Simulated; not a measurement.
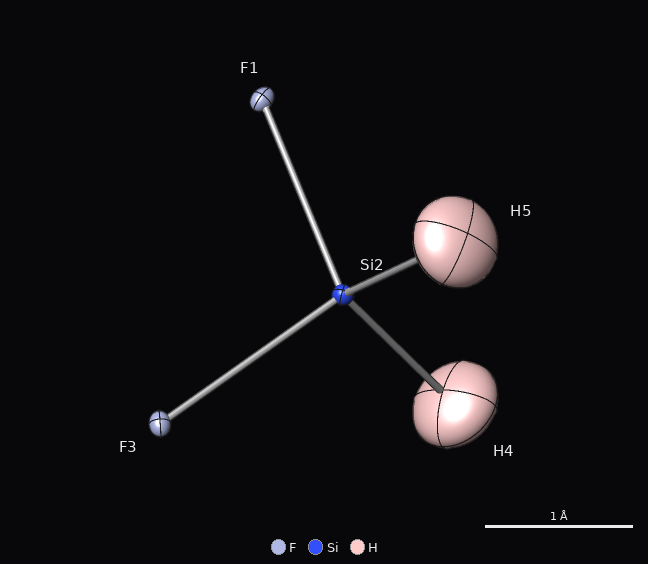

Displacement ellipsoids at the 50 % level, enlarged 1.5 times, from the internal vibrations of the free molecule (harmonic, no overall translation or rotation; no half-axis is drawn under 0.075 Å). Vibrations computed with RKS PBE0-D4/def2-TZVP. Temperature: 298 K.

Give the displacement parameters, one line for each set of equivalent atoms.

| atom | U_eq (Å²) | rms amplitudes (Å) |
| --- | --- | --- |
| F1, F3 | 0.00080 | 0.010, 0.022, 0.042 |
| Si2 | 0.00046 | 0.014, 0.018, 0.030 |
| H4, H5 | 0.0152 | 0.085, 0.134, 0.142 |

The PBE0-D4/def2-TZVP vibrational analysis behind this (5 atoms in its input) took 4.1 s on 4 threads of Arm Neoverse V2. The host was shared, so the time is rough. The program was a development build.
